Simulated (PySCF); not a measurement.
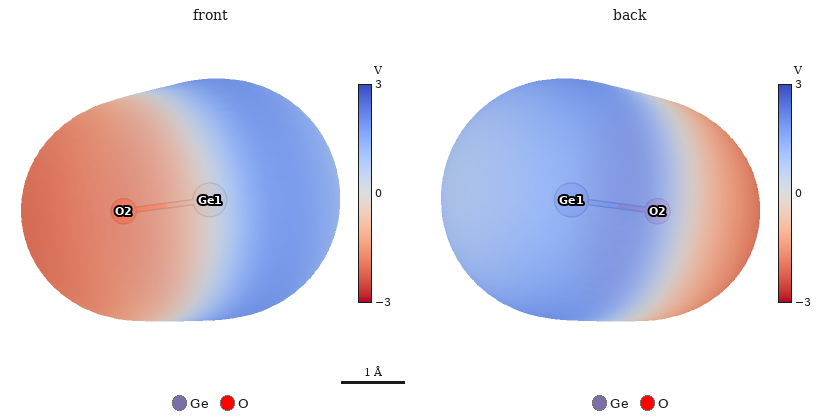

Figure. GeO. The electrostatic potential painted on the density surface at 0.002 e/bohr³, seen from the front and from behind; the colour scale runs from red (negative) to blue (positive).

The calculation used PBE0/def2-TZVPPD, non-relativistic Hamiltonian with scalar-relativistic core potentials where named, at a bond length of 1.628 Å in PySCF.

```xyz
2

Ge    0.0000    0.0000   -0.2896
O     0.0000    0.0000    1.3384
```

Q: Where is the surface potential most negative and most positive?

A: The most negative region (about −2.0 V) lies over O2, the most positive (about +1.8 V) over Ge1. O2 is a likely acceptor of a hydrogen bond.
